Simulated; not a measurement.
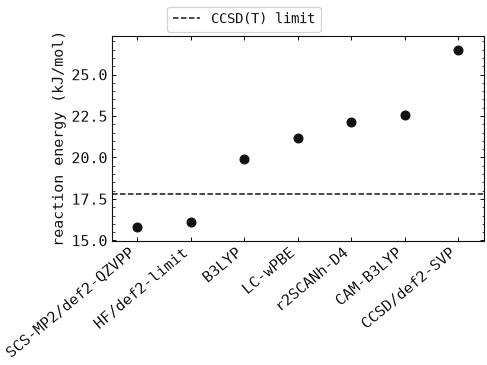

Electronic reaction energy of BSiH₅SO (OBS[SiH3]) + H₂Te ([TeH2]) → BH₃TeO (OB[TeH]) + SiH₄S ([SiH3]S) (SMILES in brackets) at several levels (functionals in def2-TZVPP unless a basis is named), isolated molecules at PBE0-D4 triple-zeta geometries, minima by their frequencies, no zero-point or thermal terms. The line is frozen-core CCSD(T) at the basis limit (MP2 extrapolated from triple and quadruple zeta, plus CCSD(T) less MP2 in a smaller set). No dispersion term is added to B3LYP, LC-wPBE and CAM-B3LYP. The distance of SCS-MP2/def2-QZVPP and CCSD/def2-SVP to the limit includes basis error. Core potentials past Kr.

### What range do the values span, the line included?

From 15.8 kJ/mol (SCS-MP2/def2-QZVPP) to 26.5 kJ/mol (CCSD/def2-SVP).

### Give the values.

| level | kJ/mol | less CCSD(T) limit |
| --- | --- | --- |
| SCS-MP2/def2-QZVPP | 15.8 | −2.0 |
| HF/def2-limit | 16.1 | −1.7 |
| B3LYP | 19.9 | 2.1 |
| LC-wPBE | 21.2 | 3.4 |
| r2SCANh-D4 | 22.1 | 4.3 |
| CAM-B3LYP | 22.6 | 4.8 |
| CCSD/def2-SVP | 26.5 | 8.7 |
| CCSD(T) limit | 17.8 | 0.0 |

Known limits of this run: outer-core shells are correlated without core-valence functions, which makes the correlated values less sure; spin-orbit coupling is left out, and with Te it can shift these values; one conformer of each flexible molecule.
